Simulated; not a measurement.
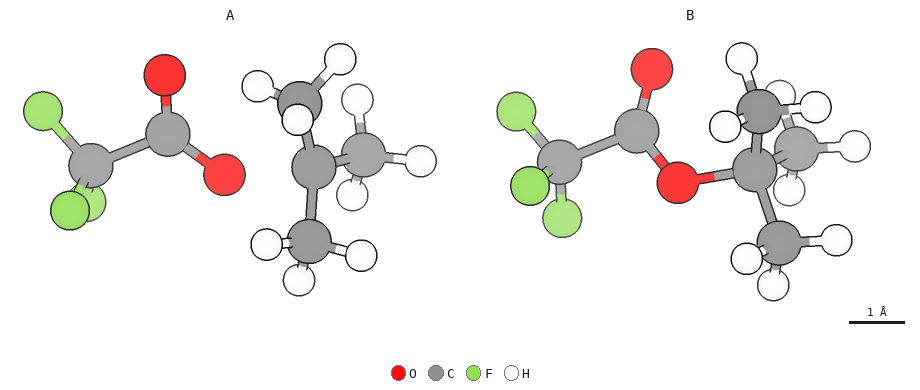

Two geometries of C6H9F3O2 (started from a transition state, displaced along its imaginary mode), drawn at one scale. One is the start of a relaxation, the other its converged end. The picture is a ball-and-stick view, seen at a tilt.

These are results of RKS PBE0-D4/def2-TZVP, not measurements. Settings: force threshold 0.005 eV/Å; at most 200 steps.

### Which one is relaxed?

Structure B is the relaxed one. The largest move after the best rigid fit is that of an H atom, 1.13 Å. By element the largest moves are H 1.13 Å, O 1.01 Å, F 0.55 Å, C 0.51 Å. Some distances before and after: C–O 1.936 → 1.471 Å, C–H 0.869 → 1.089 Å, C–C 1.478 → 1.515 Å, C–H 1.109 → 1.092 Å. New bonds form: C–O (1.94 → 1.47 Å). Bond angles that change, for instance: O–C–C 112.3° → 122.0°, C–C–O 117.4° → 108.6°, C–C–C 118.3° → 111.1°. Among other motions, groups turn about C–C by about 20°. After 21 geometry steps the energy has fallen by 62.4 kcal/mol. Largest force component: 11 eV/Å at the start, 0.0049 eV/Å at the end. The forces were under the threshold at step 16 (counted from 0), but the run went on from there. The run took about 100 s of wall time on a shared GPU.

Hardware: one NVIDIA H100 GPU, with 4 threads (processor not recorded). The GPU was shared, and the program was a development build.
